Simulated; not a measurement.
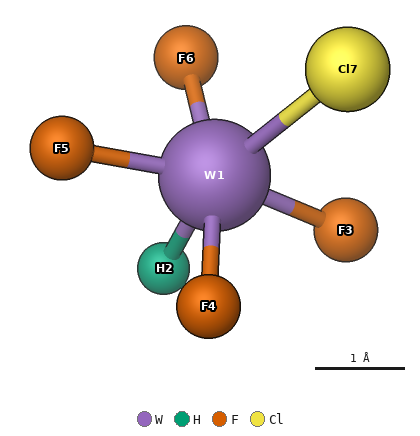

Fig. 1: The starting structure (ball-and-stick view, seen at a tilt; atoms are numbered from 1 in the order of the input). Sticks mark near contacts. Bond lengths as drawn: Cl–W 2.32 Å, F–W 1.84 to 1.85 Å and H–W 1.71 Å.

## Geometry relaxation, with input and output: WHClF₄

WHClF₄, computed with RKS PBE0/def2-SVP.

It belongs to a series of runs on one base structure; here: end point A relaxed. Figures and captions count atoms from 1; the log counts them from 0 in places.

Input file:
```yaml
crystal:
  periodic: [false, false, false]
  atoms:
    - { symbol: W, position_ang: [0.040792, 0.0, -0.004008] }
    - { symbol: H, position_ang: [0.349405, 0.0, 1.680291] }
    - { symbol: F, position_ang: [1.880514, 0.0, 0.202242] }
    - { symbol: F, position_ang: [-0.076309, 1.82329, 0.18172] }
    - { symbol: F, position_ang: [-1.772239, 0.0, 0.314106] }
    - { symbol: F, position_ang: [-0.076309, -1.82329, 0.18172] }
    - { symbol: Cl, position_ang: [0.463647, 0.0, -2.286471] }
basis:
  gaussian: { orbitals: def2-SVP }
hamiltonian:
  xc: pbe0
relax:
  f_tol: 0.03
  max_steps: 50
output:
  orbitals: {}
```

Hardware: 2 threads of Arm Neoverse V1, 24 GiB of memory available, shared host.

Launched with:
```bash
dft run input.yaml --threads 2 --pin off --max-ram 3072MiB --backend cpu --events-out ev --progress --plain --runs-dir out
```

The program's output:
```
The last accepted step is kept in [file] (removed where the run ends without a failure and the disk answers)
Engine: dft, aarch64-unknown-linux-gnu
Functional definition: PBE0
  parameter a = 0.25
  parameter kappa = 0.804
  parameter beta = 0.06672455060314922
  exchange = (1 - a)*pbe_x(kappa = kappa, mu = beta*pi^2/3) + a*exact_x
  correlation = pbe_c(beta = beta)
1134 factors; integrals over basis functions are off by at most 1.9e-4 eV
mean field evaluation 1: about -25200.2671 eV, gradient 7.1e1 eV
mean field evaluation 2: about -25119.9873 eV, gradient 2.3e2 eV
mean field evaluation 4: about -25209.4745 eV, gradient 1.3e1 eV
mean field evaluation 8: about -25209.8393 eV, gradient 3.7e-1 eV
mean field evaluation 16: about -25209.8397 eV, gradient 1.6e-4 eV
mean field -25209.83970290 eV, -926.4445212386 hartree, gradient 5.1e-5 eV, S^2 0.000000; 0 other end points of the search recorded, 0 dependent functions left out
the calculation of the forces begins
reference -25209.83975659 eV, -926.4445232117 hartree; 34, 34 occupied and 77, 77 virtual orbitals, 1134 factors
relax step   1: F+E_penalty+E_count = -25209.83970290 eV  Δ(F+E_penalty+E_count) = +0.000e0 eV  max|allowed force component| = 2.541e-1 eV/Å  Δτ_max = 0.0000 Å  (35 SCF iters, accepted)
these checks for a lower state are left out or cut short: starts, cluster_reference, orbital_swaps, neighbouring_geometries, increment
1134 factors; integrals over basis functions are off by at most 1.9e-4 eV
mean field -25209.82995359 eV, -926.4441629579 hartree, gradient 2.6e-5 eV, S^2 0.000000; 0 other end points of the search recorded, 0 dependent functions left out
the calculation of the forces begins
reference -25209.83000738 eV, -926.4441649348 hartree; 34, 34 occupied and 77, 77 virtual orbitals, 1134 factors
relax step   2: F+E_penalty+E_count = -25209.82995359 eV  Δ(F+E_penalty+E_count) = +9.749e-3 eV  max|allowed force component| = 3.308e-1 eV/Å  Δτ_max = 0.0888 Å  (37 SCF iters, rejected (line search))
these checks for a lower state are left out or cut short: starts, cluster_reference, orbital_swaps, neighbouring_geometries, increment
1134 factors; integrals over basis functions are off by at most 1.9e-4 eV
mean field evaluation 32: about -25209.8479 eV, gradient 3.8e-4 eV
mean field -25209.84787809 eV, -926.4448216711 hartree, gradient 1.3e-5 eV, S^2 0.000000; 0 other end points of the search recorded, 0 dependent functions left out
the calculation of the forces begins
reference -25209.84793184 eV, -926.4448236463 hartree; 34, 34 occupied and 77, 77 virtual orbitals, 1134 factors
relax step   3: F+E_penalty+E_count = -25209.84787809 eV  Δ(F+E_penalty+E_count) = -8.175e-3 eV  max|allowed force component| = 6.023e-2 eV/Å  Δτ_max = 0.0413 Å  (39 SCF iters, accepted)
these checks for a lower state are left out or cut short: starts, cluster_reference, orbital_swaps, neighbouring_geometries, increment
1134 factors; integrals over basis functions are off by at most 1.9e-4 eV
mean field -25209.84814467 eV, -926.4448314678 hartree, gradient 1.2e-5 eV, S^2 0.000000; 0 other end points of the search recorded, 0 dependent functions left out
the calculation of the forces begins
reference -25209.84819843 eV, -926.4448334436 hartree; 34, 34 occupied and 77, 77 virtual orbitals, 1134 factors
relax step   4: F+E_penalty+E_count = -25209.84814467 eV  Δ(F+E_penalty+E_count) = -2.666e-4 eV  max|allowed force component| = 1.982e-1 eV/Å  Δτ_max = 0.0729 Å  (37 SCF iters, accepted)
these checks for a lower state are left out or cut short: starts, cluster_reference, orbital_swaps, neighbouring_geometries, increment
1134 factors; integrals over basis functions are off by at most 1.9e-4 eV
mean field -25209.85000874 eV, -926.4448999713 hartree, gradient 9.7e-6 eV, S^2 0.000000; 0 other end points of the search recorded, 0 dependent functions left out
the calculation of the forces begins
reference -25209.85006250 eV, -926.4449019469 hartree; 34, 34 occupied and 77, 77 virtual orbitals, 1134 factors
relax step   5: F+E_penalty+E_count = -25209.85000874 eV  Δ(F+E_penalty+E_count) = -1.864e-3 eV  max|allowed force component| = 2.911e-2 eV/Å  Δτ_max = 0.0314 Å  (39 SCF iters, accepted)
1134 factors; integrals over basis functions are off by at most 1.9e-4 eV
mean field evaluation 64: about -25209.8500 eV, gradient 1.3e-1 eV
```

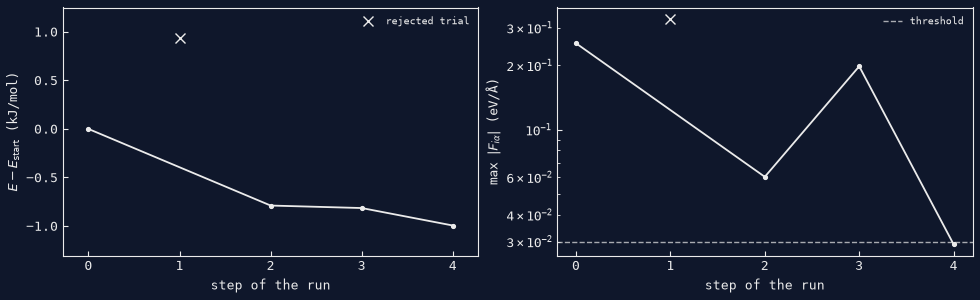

Fig. 2: Progress of the relaxation, step by step (the first geometry is step 0 here and step 1 in the log).

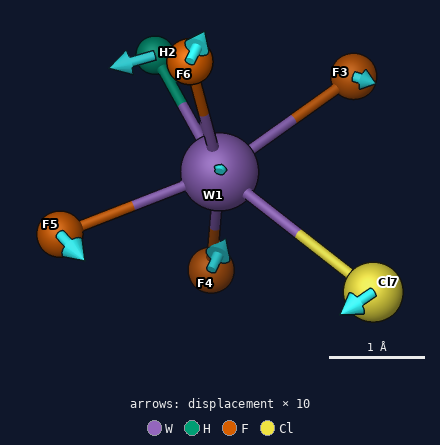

Fig. 3: The starting structure with the displacements as teal arrows, magnified 10 times (ball-and-stick view, seen at a tilt). The two geometries are laid on each other by the best rigid fit. The largest move after the best rigid fit is that of H2, 0.052 Å. By element the largest moves are H 0.052 Å, Cl 0.047 Å, F 0.047 Å, W 0.011 Å. Among the angles that change: H2–W1–Cl7 159.1° → 162.5°, F5–W1–Cl7 110.4° → 107.4°, H2–W1–F3 73.2° → 76.2°. Over 4 geometry steps the energy falls by 0.99 kJ/mol. Largest force component: 0.25 eV/Å at the start, 0.029 eV/Å at the end. The line search rejected the trial step at point 1 (counted from 0) and went back. (Atoms are counted from 1 in the order of the input.)

```
mean field -25209.85000874 eV, -926.4448999713 hartree, gradient 9.7e-6 eV, S^2 0.000000; 1 other end points of the search recorded, 0 dependent functions left out
the calculation of the forces begins
reference -25209.85006250 eV, -926.4449019469 hartree; 34, 34 occupied and 77, 77 virtual orbitals, 1134 factors
Total energy: -25209.85006250 eV, -926.4449019469 hartree
Atom 0 at     0.048942     0.000000     0.003518 Å, force     0.029111     0.000000    -0.020850 eV/Å
Atom 1 at     0.299364    -0.000000     1.695261 Å, force     0.000240     0.000000     0.020876 eV/Å
Atom 2 at     1.894721     0.000000     0.178910 Å, force    -0.021795     0.000000    -0.005842 eV/Å
Atom 3 at    -0.039733     1.822171     0.207399 Å, force    -0.004447    -0.000051     0.004624 eV/Å
Atom 4 at    -1.770599     0.000000     0.267788 Å, force     0.003820     0.000000    -0.004165 eV/Å
Atom 5 at    -0.039733    -1.822171     0.207399 Å, force    -0.004447     0.000051     0.004624 eV/Å
Atom 6 at     0.416539    -0.000000    -2.290675 Å, force    -0.002481    -0.000000     0.000733 eV/Å
Dipole moment:    -0.100618    -0.000000    -0.046766 e Å
```

Trajectory as extended XYZ (Å, eV, eV/Å), 5 frames, from step=1 to step=5:
```
7
Properties=species:S:1:pos:R:3:forces:R:3 step=1 energy=-25209.83970
W     0.0408    0.0000   -0.0040   -0.1140   0.0000   0.2085
H     0.3494    0.0000    1.6803   -0.2019   0.0000  -0.0450
F     1.8805    0.0000    0.2022    0.2541   0.0000  -0.1689
F    -0.0763    1.8233    0.1817    0.0401  -0.0197  -0.0053
F    -1.7722    0.0000    0.3141   -0.0164   0.0000  -0.0191
F    -0.0763   -1.8233    0.1817    0.0401   0.0197  -0.0053
Cl    0.4636    0.0000   -2.2865   -0.0019   0.0000   0.0350
7
Properties=species:S:1:pos:R:3:forces:R:3 step=2 energy=-25209.82995 accepted=F
W     0.0497    0.0000    0.0028   -0.0816   0.0000  -0.2414
H     0.2615    0.0000    1.6926    0.2924   0.0000   0.1263
F     1.9026    0.0000    0.1419   -0.1841   0.0000   0.3308
F    -0.0537    1.8232    0.1909    0.0271  -0.0015   0.0071
F    -1.7619    0.0000    0.3298    0.0460   0.0000  -0.1080
F    -0.0537   -1.8232    0.1909    0.0271   0.0015   0.0071
Cl    0.4650    0.0000   -2.2793   -0.1268   0.0000  -0.1219
7
Properties=species:S:1:pos:R:3:forces:R:3 step=3 energy=-25209.84788
W     0.0469    0.0000   -0.0001   -0.0602   0.0000   0.0298
H     0.3089    0.0000    1.6882    0.0074   0.0000   0.0253
F     1.8929    0.0000    0.1833   -0.0041   0.0000   0.0027
F    -0.0602    1.8232    0.1875    0.0282  -0.0069   0.0043
F    -1.7674    0.0000    0.3092    0.0219   0.0000  -0.0423
F    -0.0602   -1.8232    0.1875    0.0282   0.0069   0.0043
Cl    0.4486    0.0000   -2.2859   -0.0212   0.0000  -0.0240
7
Properties=species:S:1:pos:R:3:forces:R:3 step=4 energy=-25209.84814
W     0.0457    0.0000    0.0077    0.1982   0.0000  -0.1095
H     0.2988    0.0000    1.6977   -0.0365   0.0000   0.0561
F     1.8919    0.0000    0.1790   -0.0180   0.0000  -0.0358
F    -0.0226    1.8209    0.2195   -0.0529   0.0468   0.0183
F    -1.7761    0.0000    0.2368   -0.0519   0.0000   0.0439
F    -0.0226   -1.8209    0.2195   -0.0529  -0.0468   0.0183
Cl    0.3943    0.0000   -2.2907    0.0140   0.0000   0.0088
7
Properties=species:S:1:pos:R:3:forces:R:3 step=5 energy=-25209.85001
W     0.0489    0.0000    0.0035    0.0291   0.0000  -0.0209
H     0.2994    0.0000    1.6953    0.0002   0.0000   0.0209
F     1.8947    0.0000    0.1789   -0.0218   0.0000  -0.0058
F    -0.0397    1.8222    0.2074   -0.0044  -0.0001   0.0046
F    -1.7706    0.0000    0.2678    0.0038   0.0000  -0.0042
F    -0.0397   -1.8222    0.2074   -0.0044   0.0001   0.0046
Cl    0.4165    0.0000   -2.2907   -0.0025   0.0000   0.0007
```

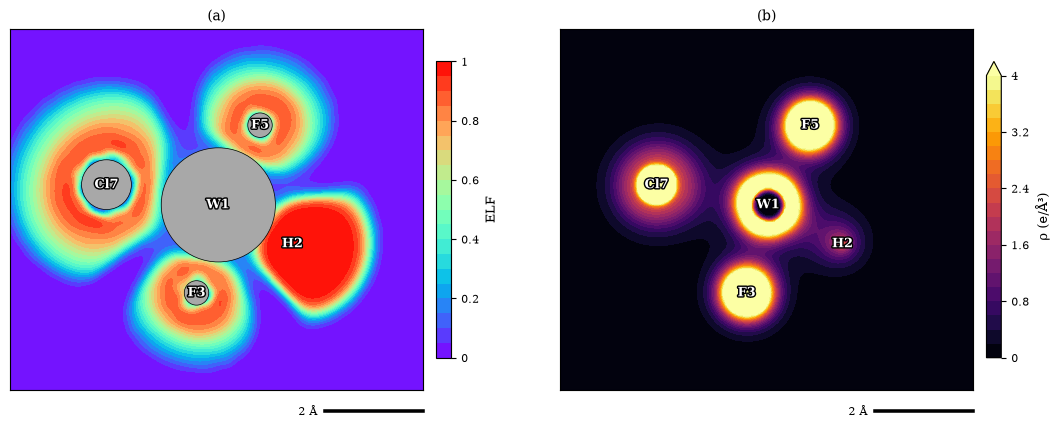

Fig. 4: (a) electron localisation function; (b) electron density on the plane of atoms F3, W1 and F5. Grey discs, where drawn, cover atomic cores. The section cuts through W, H, F and Cl sites. W–F (1.85 Å): ρ at the midpoint is about 1.1 e/Å³; the ELF peaks at about 0.80 in the valence shell of F, 0.5 Å from its nucleus, and drops to about 0.30 between the two atoms. W–Cl (2.32 Å): ρ at the midpoint is about 0.66 e/Å³; the ELF peaks at about 0.85 in the valence shell of Cl, 0.8 Å from its nucleus, and is about 0.35 at the midpoint.

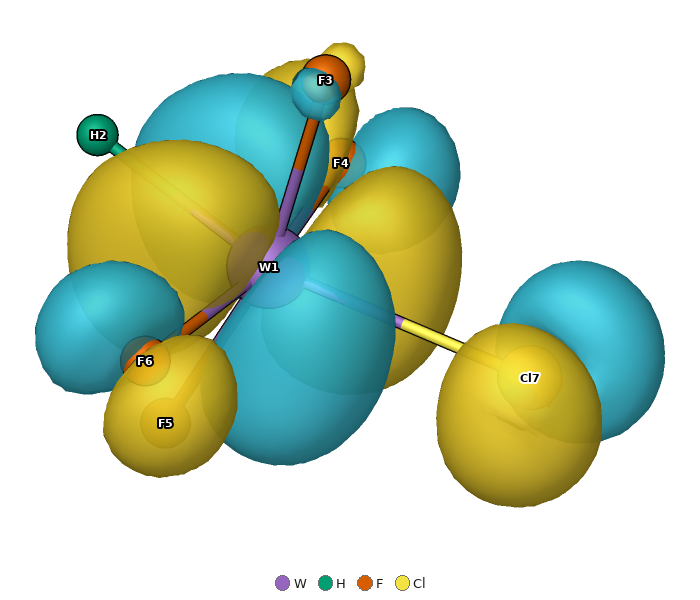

Fig. 5: The LUMO at ±0.1 Å⁻³ᐟ² (yellow and cyan are the two phases), seen at a tilt. It lies mainly on W1 (65 %), F4 (10 %), F6 (10 %) and Cl7 (10 %). Its energy is −4.86 eV.

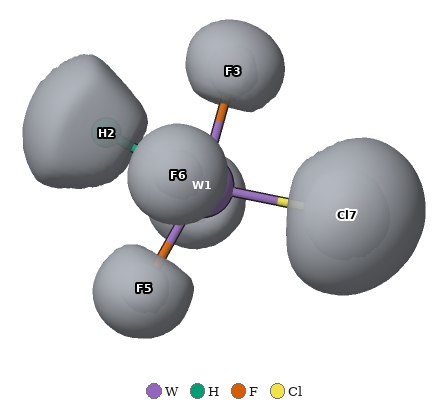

Fig. 6: Isosurface of the electron localisation function at 0.75 (grey), seen face on. Core shells and regions of very low density are left out. Values along some short contacts: W–F (1.84 Å): the ELF peaks at about 0.85 in the valence shell of F, 0.5 Å from its nucleus, and drops to about 0.20 between the two atoms. W–Cl (2.32 Å): the ELF peaks at about 0.85 in the valence shell of Cl, 0.8 Å from its nucleus, and is about 0.35 at the midpoint.

Key numbers:

- outcome: converged
- total energy: −25209.8501 eV
- mean-field energy: −25209.8501 eV
- largest force (length of the vector) at the end: 0.036 eV/Å
- wall time: 25 s (CPU time 48 s)
- peak memory: 0.27 GiB
